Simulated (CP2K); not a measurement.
# Inner-shell spectrum of 2-acetylpyrrole

Aim: the absorption lines of gas-phase 2-acetylpyrrole (C K edge), atom by atom, and how they depend on functional, basis and the core-level correction.

Method: linear-response TDDFT with core-valence separation, all-electron GAPW, in CP2K 2026.2.

**1. Set-up**

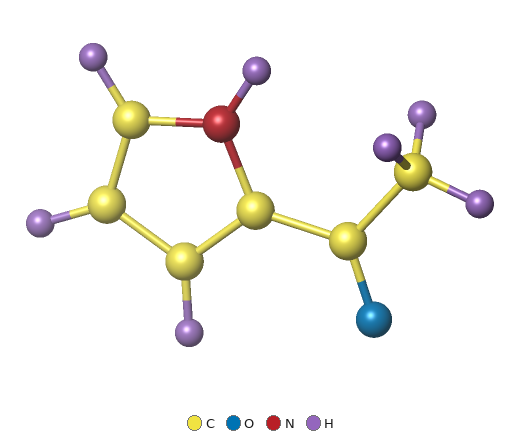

Start, viewed tilted; carbon yellow, oxygen blue, nitrogen red, hydrogen purple.

Bond lengths: C1–C2 1.509 Å, C2–O3 1.230 Å, C2–C4 1.454 Å, C4–C5 1.387 Å, C5–C6 1.414 Å, C6–C7 1.375 Å, C4–N8 1.379 Å, C7–N8 1.371 Å, C1–H9 1.094 Å, C1–H10 1.093 Å, C1–H11 1.093 Å, C5–H12 1.084 Å, C6–H13 1.083 Å, C7–H14 1.082 Å. Angles: C1–C2–O3 120.0°, C1–C2–C4 117.3°, O3–C2–C4 122.7°, C2–C1–H9 109.5°, C2–C1–H10 110.1°, C2–C1–H11 110.1°, H9–C1–H10 108.4°, H9–C1–H11 108.4°, H10–C1–H11 110.4°, C2–C4–C5 127.5°, C2–C4–N8 126.1°, C5–C4–N8 106.4°, C4–C5–C6 108.4°, C4–C5–H12 124.9°.

**2. Relaxing the start structure**

The start structure is a rough guess, built from the bonding pattern.

run.inp

```
&GLOBAL
  PROJECT mol
  RUN_TYPE GEO_OPT
  PRINT_LEVEL LOW
  PREFERRED_DIAG_LIBRARY SCALAPACK
&END GLOBAL
&MOTION
  &GEO_OPT
    OPTIMIZER BFGS
    MAX_ITER 60
    MAX_FORCE 6.0E-4
    MAX_DR 6.0E-3
    RMS_DR 3.0E-3
  &END GEO_OPT
&END MOTION
&FORCE_EVAL
  &DFT
    BASIS_SET_FILE_NAME BASIS_MOLOPT_UZH
    POTENTIAL_FILE_NAME POTENTIAL_UZH
    CHARGE 0
    &MGRID
      CUTOFF 320
      REL_CUTOFF 40
    &END MGRID
    &SCF
      EPS_SCF 1.0E-6
      MAX_SCF 60
    &END SCF
    &XC
      &XC_FUNCTIONAL PBE
      &END XC_FUNCTIONAL
    &END XC
  &END DFT
  &SUBSYS
    &CELL
      ABC 14 14 14
      PERIODIC XYZ
    &END CELL
    &TOPOLOGY
      &CENTER_COORDINATES
      &END CENTER_COORDINATES
    &END TOPOLOGY
    &COORD
      C    -2.345700    0.344200   -0.008600
      C    -1.303500   -0.685500   -0.371600
      O    -1.646600   -1.767300   -0.846600
      C     0.088000   -0.336900   -0.135300
      C     1.207400   -1.115100   -0.388100
      C     2.354800   -0.382100   -0.006700
      C     1.918800    0.830300    0.472200
      N     0.550800    0.850500    0.391700
      H    -3.341500   -0.047600   -0.237300
      H    -2.299200    0.564500    1.061400
      H    -2.191700    1.256200   -0.591700
      H     1.185500   -2.114300   -0.807600
      H     3.385600   -0.705700   -0.075100
      H     2.463800    1.679500    0.863000
      H    -0.026400    1.629400    0.680100
    &END COORD
    &KIND C
      BASIS_SET TZV2P-MOLOPT-PBE-GTH-q4
      POTENTIAL GTH-PBE-q4
    &END KIND
    &KIND O
      BASIS_SET TZV2P-MOLOPT-PBE-GTH-q6
      POTENTIAL GTH-PBE-q6
    &END KIND
    &KIND N
      BASIS_SET TZV2P-MOLOPT-PBE-GTH-q5
      POTENTIAL GTH-PBE-q5
    &END KIND
    &KIND H
      BASIS_SET TZV2P-MOLOPT-PBE-GTH-q1
      POTENTIAL GTH-PBE-q1
    &END KIND
  &END SUBSYS
&END FORCE_EVAL
```

Command:

```sh
$ OMP_NUM_THREADS=2 cp2k.psmp -i run.inp -o run.out
```

Numbers of over 12 decimals in the logs are rounded to 6 here.

The program printed:

```text
 [... set-up and first SCF ...]
    19 DIIS/Diag.  0.11E-05    1.9     0.00000084       -64.2518383961 -7.96E-13
  *** SCF run converged in    19 steps ***
  Electronic density on regular grids:        -41.9999999864        0.0000000136
  Core density on regular grids:               41.9999999972       -0.0000000028
  Total charge density on r-space grids:        0.0000000108
  Total charge density g-space grids:           0.0000000108
  Overlap energy of the core charge distribution:               3.31326e-06
[...]
Total charge density on r-space grids:        0.0000000184
  Total charge density g-space grids:           0.0000000184
  Overlap energy of the core charge distribution:               2.92786e-06
  Self energy of the core charge distribution:               -156.223601
  Core Hamiltonian energy:                                     47.681153
  Hartree energy:                                              63.258535
  Exchange-correlation energy:                                -18.969568
  Total energy:                                               -64.253478
 ENERGY| Total FORCE_EVAL ( QS ) energy [hartree]            -64.253478
```

Wall time 5.1 min (2 threads of Arm Neoverse V1, shared host); peak memory 1.5 GiB.

The optimisation converged. Bond lengths (Å): C1–C2 1.524, C2–O3 1.237, C2–C4 1.462, C4–C5 1.397, C4–N8 1.391, C5–C6 1.411, C6–C7 1.392, C7–N8 1.368, C–H 1.084 to 1.101, N–H 1.013.

**3. C K edge, PBEh(45%), aug-cc-pVDZ**

One atom of each bonding pattern is excited: C1 (bonded to C and 3 H), C2 (bonded to 2 C and O), C4 (bonded to 2 C and N), C5 (bonded to 2 C and H), C6 (bonded to 2 C and H) and C7 (bonded to C, N and H).

run.inp

```
&GLOBAL
  PROJECT mol
  RUN_TYPE ENERGY
  PRINT_LEVEL LOW
  PREFERRED_DIAG_LIBRARY SCALAPACK
&END GLOBAL
&FORCE_EVAL
  &DFT
    BASIS_SET_FILE_NAME EMSL_BASIS_SETS
    POTENTIAL_FILE_NAME POTENTIAL
    AUTO_BASIS RI_XAS MEDIUM
    CHARGE 0
    &MGRID
      CUTOFF 300
      REL_CUTOFF 50
      NGRIDS 5
    &END MGRID
    &QS
      METHOD GAPW
    &END QS
    &POISSON
      PERIODIC NONE
      PSOLVER WAVELET
    &END POISSON
    &SCF
      SCF_GUESS ATOMIC
      EPS_SCF 1.0E-07
      MAX_SCF 60
    &END SCF
    &XC
      &XC_FUNCTIONAL
        &HYB_GGA_XC_PBEH
          _BETA 0.45
        &END HYB_GGA_XC_PBEH
      &END XC_FUNCTIONAL
      &HF
        FRACTION 0.45
        &MEMORY
          MAX_MEMORY 4800
        &END MEMORY
      &END HF
    &END XC
    &XAS_TDP
      &DONOR_STATES
        DEFINE_EXCITED BY_INDEX
        ATOM_LIST 1 2 4 5 6 7
        STATE_TYPES 1s 1s 1s 1s 1s 1s
        N_SEARCH 8
        LOCALIZE
      &END DONOR_STATES
      TAMM_DANCOFF T
      N_EXCITED 30
      GRID C 150 200
      &KERNEL
        RI_REGION 3
        &XC_FUNCTIONAL
          &HYB_GGA_XC_PBEH
            _BETA 0.45
          &END HYB_GGA_XC_PBEH
        &END XC_FUNCTIONAL
        &EXACT_EXCHANGE
          FRACTION 0.45
        &END EXACT_EXCHANGE
      &END KERNEL
    &END XAS_TDP
    &LOCALIZE
    &END LOCALIZE
  &END DFT
  &SUBSYS
    &CELL
      ABC 15 15 15
      PERIODIC NONE
    &END CELL
    &TOPOLOGY
      &CENTER_COORDINATES
      &END CENTER_COORDINATES
    &END TOPOLOGY
    &COORD
      C    -2.352610    0.355006   -0.000736
      C    -1.308633   -0.690659   -0.372994
      O    -1.643644   -1.782202   -0.848114
      C     0.098769   -0.364991   -0.150159
      C     1.237496   -1.137242   -0.394336
      C     2.366573   -0.384422   -0.006271
      C     1.907532    0.840601    0.470343
      N     0.542664    0.841859    0.379011
      H    -3.346063   -0.042310   -0.230946
      H    -2.306305    0.599596    1.071451
      H    -2.202729    1.287834   -0.565636
      H     1.214562   -2.137305   -0.812151
      H     3.405500   -0.689751   -0.063036
      H     2.444775    1.696480    0.863185
      H    -0.057886    1.607507    0.660390
    &END COORD
    &KIND C
      BASIS_SET aug-cc-pVDZ
      POTENTIAL ALL
    &END KIND
    &KIND O
      BASIS_SET aug-cc-pVDZ
      POTENTIAL ALL
    &END KIND
    &KIND N
      BASIS_SET aug-cc-pVDZ
      POTENTIAL ALL
    &END KIND
    &KIND H
      BASIS_SET aug-cc-pVDZ
      POTENTIAL ALL
    &END KIND
  &END SUBSYS
&END FORCE_EVAL
```

The program printed:

```text
[banner, memory and clock lines left out]
 [... set-up lines ...]
 [... banner ...]
 TOTAL NUMBERS AND MAXIMUM NUMBERS
  Total number of            - Atomic kinds:                                   4
                             - Atoms:                                         15
                             - Shell sets:                                    99
                             - Shells:                                       107
                             - Primitive Cartesian functions:                185
                             - Cartesian basis functions:                    263
                             - Spherical basis functions:                    247
  Maximum angular momentum of the orbital basis functions:                     2
 SCF PARAMETERS         Density guess:                                    ATOMIC
                        max_scf:                                              60
                        max_scf_history:                                       0
                        max_diis:                                              4
                        eps_scf:                                        1.00E-07
                        eps_scf_history:                                0.00E+00
                        eps_diis:                                       1.00E-01
                        eps_eigval:                                     1.00E-05
                        level_shift [a.u.]:                             0.000000
                        Mixing method:                           DIRECT_P_MIXING
                        No outer SCF
 Extrapolation method: initial_guess
 Number of electrons:                                                         58
 Number of occupied orbitals:                                                 29
 Number of molecular orbitals:                                                29
 Number of orbital functions:                                                247
 Number of independent orbital functions:                                    247
 SCF WAVEFUNCTION OPTIMIZATION
  Step     Update method      Time    Convergence         Total energy    Change
     1 P_Mix/Diag. 0.40E+00   37.1     2.27577476      -364.9632935799 -3.65E+02
     2 P_Mix/Diag. 0.40E+00    6.3     1.26179102      -363.6663625218  1.30E+00
     3 P_Mix/Diag. 0.40E+00    6.4     0.73172435      -363.0762438835  5.90E-01
     4 P_Mix/Diag. 0.40E+00    6.4     0.41706113      -362.7940476771  2.82E-01
     5 P_Mix/Diag. 0.40E+00    6.4     0.23615858      -362.6514705708  1.43E-01
     6 P_Mix/Diag. 0.40E+00    6.4     0.13235328      -362.5758523872  7.56E-02
     7 P_Mix/Diag. 0.40E+00    6.4     0.07328198      -362.5341797532  4.17E-02
     8 DIIS/Diag.  0.19E-02    6.4     0.06486767      -362.5105613566  2.36E-02
     9 DIIS/Diag.  0.52E-03    6.4     0.00112202      -362.4772520369  3.33E-02
    10 DIIS/Diag.  0.78E-03    6.4     0.00183431      -362.4772508881  1.15E-06
    11 DIIS/Diag.  0.32E-03    6.4     0.00073091      -362.4772526331 -1.74E-06
    12 DIIS/Diag.  0.95E-04    6.4     0.00015997      -362.4772528467 -2.14E-07
    13 DIIS/Diag.  0.32E-04    6.4     0.00001885      -362.4772528530 -6.38E-09
    14 DIIS/Diag.  0.18E-04    6.4     0.00000533      -362.4772528536 -5.41E-10
    15 DIIS/Diag.  0.17E-05    6.4     0.00000451      -362.4772528537 -1.37E-10
    16 DIIS/Diag.  0.86E-06    6.5     0.00000182      -362.4772528537 -1.53E-11
    17 DIIS/Diag.  0.83E-06    6.4     0.00000081      -362.4772528537 -2.27E-13
    18 DIIS/Diag.  0.26E-06    6.4     0.00000040      -362.4772528537 -1.53E-12
    19 DIIS/Diag.  0.39E-06    6.5     0.00000015      -362.4772528537  3.41E-13
    20 DIIS/Diag.  0.15E-06    6.4     0.00000006      -362.4772528537 -1.71E-13
  *** SCF run converged in    20 steps ***
  Electronic density on regular grids:        -43.0854149276       14.9145850724
  Core density on regular grids:               58.0000000000       -0.0000000000
  Hard and soft densities (Lebedev):         -311.3923755237     -296.4777898867
  Total Rho_soft + Rho1_hard - Rho1_soft      -58.0000005645
  Total charge density (r-space):              -0.0000005645
  Total Rho_soft + Rho0_soft (g-space):        -0.0000006585
  Overlap energy of the core charge distribution:               1.03263e-05
  Self energy of the core charge distribution:               -305.259494
  Core Hamiltonian energy:                                    -54.554036
  Hartree energy:                                             112.936919
  Exchange-correlation energy:                                -11.614778
  Hartree-Fock Exchange energy:                               -21.769616
  GAPW| Exc from hard and soft atomic rho1:                   -16.859803
  GAPW| local Eh = 1 center integrals:                        -65.356454
  Total energy:                                              -362.477253
  !===========================================================================!
  !                              XAS TDP                                      !
  !    Starting TDDFPT driven X-rays absorption spectroscopy calculations     !
  !===========================================================================!
  # Create and initialize the XAS_TDP environment
 LOCALIZE| The spread relative to a set of orbitals is computed
[...]
# Diagonalize localized MOs wrt the KS matrix in the subspace of each excited
    atom for better donor state identification.
  # Assign the relevant subset of the    8  lowest energy MOs to excited atoms
                    Associated    Associated        Distance to   MO spread (Ang^2)
  Spin  MO index    atom index     atom kind    MO center (Ang)   -w_i ln(|z_ij|^2)
     1         3             2             C          7.045E-05           2.755E-02
     1         4             7             C          1.054E-04           2.757E-02
     1         5             4             C          9.904E-05           2.757E-02
     1         6             1             C          2.331E-05           2.757E-02
     1         7             5             C          2.499E-05           2.757E-02
     1         8             6             C          2.235E-05           2.757E-02
  # Integrating the xc kernel on the atomic grids ...
      Excited atom, natoms in RI_REGION:
                 1                    9
                 2                   11
                 4                   12
                 5                    9
                 6                    8
                 7                    8
  # Computing the RI 3-center Coulomb integrals ...
  # Computing the RI 3-center Exchange integrals for batch    1(/   3) of 2 atoms of kind: C
  # Start of calculations for donor state of type 1s for atom   5 of kind C
    The following localized MO(s) have been associated with the donor state(s)
    based on the overlap with the components of a minimal STO basis:
                                             Spin   MO index     overlap(sum)
                                                1          7          0.97509
    The next best overlap for spin 1 is 0.00000 for MO with index    1
    Mulliken population analysis retricted to the associated MO(s) yields:
                                                  Spin  MO index     charge
                                                     1         7      0.973
    Calculations done:
    First singlet XAS excitation energy (eV):                281.128203
  # Start of calculations for donor state of type 1s for atom   7 of kind C
    The following localized MO(s) have been associated with the donor state(s)
    based on the overlap with the components of a minimal STO basis:
                                             Spin   MO index     overlap(sum)
                                                1          4          0.98520
    The next best overlap for spin 1 is 0.00000 for MO with index    1
    Mulliken population analysis retricted to the associated MO(s) yields:
                                                  Spin  MO index     charge
                                                     1         4      0.984
    Calculations done:
    First singlet XAS excitation energy (eV):                282.237075
  # Computing the RI 3-center Exchange integrals for batch    2(/   3) of 2 atoms of kind: C
  # Start of calculations for donor state of type 1s for atom   4 of kind C
    The following localized MO(s) have been associated with the donor state(s)
    based on the overlap with the components of a minimal STO basis:
                                             Spin   MO index     overlap(sum)
                                                1          5          0.98524
    The next best overlap for spin 1 is 0.00000 for MO with index    1
    Mulliken population analysis retricted to the associated MO(s) yields:
                                                  Spin  MO index     charge
                                                     1         5      0.984
    Calculations done:
    First singlet XAS excitation energy (eV):                282.174609
  # Start of calculations for donor state of type 1s for atom   6 of kind C
    The following localized MO(s) have been associated with the donor state(s)
    based on the overlap with the components of a minimal STO basis:
                                             Spin   MO index     overlap(sum)
                                                1          8          0.97884
    The next best overlap for spin 1 is 0.00000 for MO with index    1
    Mulliken population analysis retricted to the associated MO(s) yields:
                                                  Spin  MO index     charge
                                                     1         8      0.977
    Calculations done:
    First singlet XAS excitation energy (eV):                282.321676
  # Computing the RI 3-center Exchange integrals for batch    3(/   3) of 2 atoms of kind: C
  # Start of calculations for donor state of type 1s for atom   1 of kind C
    The following localized MO(s) have been associated with the donor state(s)
    based on the overlap with the components of a minimal STO basis:
                                             Spin   MO index     overlap(sum)
                                                1          6          0.98913
    The next best overlap for spin 1 is 0.00000 for MO with index    1
    Mulliken population analysis retricted to the associated MO(s) yields:
                                                  Spin  MO index     charge
                                                     1         6      0.989
    Calculations done:
    First singlet XAS excitation energy (eV):                282.673772
  # Start of calculations for donor state of type 1s for atom   2 of kind C
    The following localized MO(s) have been associated with the donor state(s)
    based on the overlap with the components of a minimal STO basis:
                                             Spin   MO index     overlap(sum)
                                                1          3          0.99166
    The next best overlap for spin 1 is 0.00000 for MO with index    1
    Mulliken population analysis retricted to the associated MO(s) yields:
                                                  Spin  MO index     charge
                                                     1         3      0.991
    Calculations done:
    First singlet XAS excitation energy (eV):                281.994647
  !===========================================================================!
  !     End of TDDFPT driven X-rays absorption spectroscopy calculations      !
  !===========================================================================!
 ENERGY| Total FORCE_EVAL ( QS ) energy [hartree]           -362.477253
```

Elapsed: 3.3 min, on 2 threads; peak memory 3.6 GiB; 5.9 min of CPU time.

247 basis functions. The leading line of an atom is its first one with 35 % of the strongest within 2.5 eV of its lowest line over the strength cut. The first lines with a strength over 0.0015, states within 0.01 eV together:

| atom | energy (eV) | states | strength, one atom |
| --- | --- | --- | --- |
| C1 (bonded to C and 3 H) | 283.77 | 1 | 0.0070 |
|  | 284.69 | 1 | 0.0244 |
|  | 284.88 | 1 | 0.0153 |
|  | 285.33 | 1 | 0.0076 |
|  | 285.49 | 1 | 0.0019 |
|  | 285.82 | 1 | 0.0036 |
|  | 286.40 | 2 | 0.0118 |
| C2 (bonded to 2 C and O) | 282.00 | 1 | 0.0635 |
|  | 287.56 | 1 | 0.0078 |
|  | 287.82 | 1 | 0.0024 |
|  | 288.19 | 1 | 0.0019 |
|  | 288.38 | 1 | 0.0018 |
|  | 288.53 | 1 | 0.0018 |
|  | 288.82 | 1 | 0.0025 |
| C4 (bonded to 2 C and N) | 282.18 | 1 | 0.0217 |
|  | 284.80 | 1 | 0.0336 |
|  | 284.99 | 1 | 0.0023 |
|  | 286.05 | 2 | 0.0047 |
|  | 286.47 | 1 | 0.0034 |
|  | 287.20 | 1 | 0.0105 |
|  | 287.44 | 2 | 0.0057 |
| C5 (bonded to 2 C and H) | 281.13 | 1 | 0.0440 |
|  | 284.33 | 1 | 0.0069 |
|  | 284.42 | 1 | 0.0023 |
|  | 284.86 | 1 | 0.0058 |
|  | 285.52 | 2 | 0.0045 |
|  | 285.94 | 1 | 0.0030 |
|  | 286.00 | 1 | 0.0017 |
| C6 (bonded to 2 C and H) | 282.32 | 1 | 0.0507 |
|  | 282.72 | 1 | 0.0027 |
|  | 284.11 | 1 | 0.0071 |
|  | 284.65 | 1 | 0.0034 |
|  | 285.49 | 1 | 0.0029 |
|  | 286.09 | 1 | 0.0025 |
|  | 286.64 | 1 | 0.0018 |
| C7 (bonded to C, N and H) | 282.24 | 1 | 0.0498 |
|  | 284.85 | 1 | 0.0109 |
|  | 285.27 | 1 | 0.0061 |
|  | 285.82 | 1 | 0.0028 |
|  | 286.28 | 1 | 0.0016 |
|  | 286.44 | 1 | 0.0022 |
|  | 287.18 | 1 | 0.0020 |

On this uncorrected scale the thresholds (GW2X ionisation energy less its shift, from the run below) lie at C1 286.2, C2 288.6, C4 286.9, C5 286.0, C6 286.0 and C7 287.2 eV; lines above them are discretised continuum.

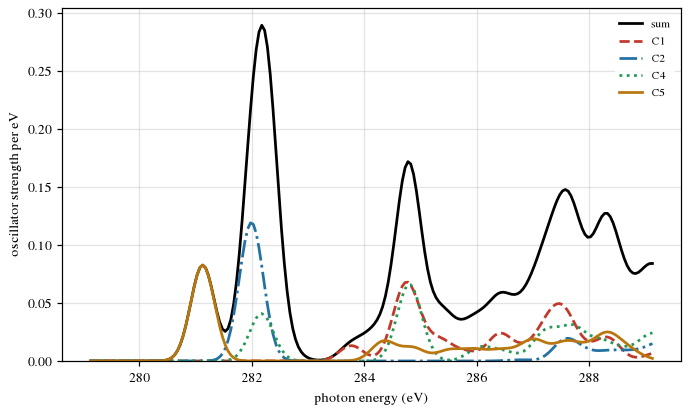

The C K spectrum of all atoms, Gaussian full width 0.5 eV.

(Continued in part 2 of 2.)

[Banner, clock and machine lines of the logs are left out without a mark of their own.]

[Logs are printed without paths, hosts, clocks, repeated set-up lines and the standing remarks that a program may print on its own settings, such as how far it seeks lower states.]

[Hosts, paths, dates, database ids (printed as entryN), source tags and the programs' standing remarks are cut or masked in the printed files.]
